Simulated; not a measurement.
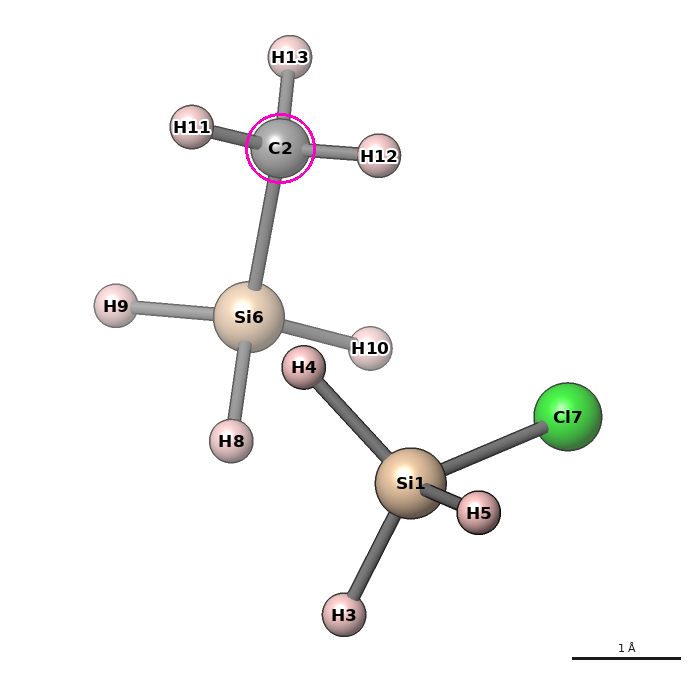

Orthographic view. Depth is shown by fading: the farther an atom, the more it takes the colour of the background. The computed structure is the end point of a PBE0-D4/def2-TZVP optimisation.

> Name the neighbours of the circled atom.

The circled atom is C2; it is bonded to Si6, H11, H12, H13.

> Of Si6 and H8, which is nearer the viewer?

H8; the bond to Si6 points away from the viewer, so it looks shorter than its 1.49 Å.

> Which atom is nearest the viewer?

H5, 3.3 Å in front of the mean position.

> Which two atoms are farthest apart in space?

H5 and H9, 6.90 Å.

Cost: the PBE0-D4/def2-TZVP run behind this (13 atoms in its input) took 35 s (wall time) on 8 threads of Arm Neoverse V2. The host was shared, and the program was a development build.
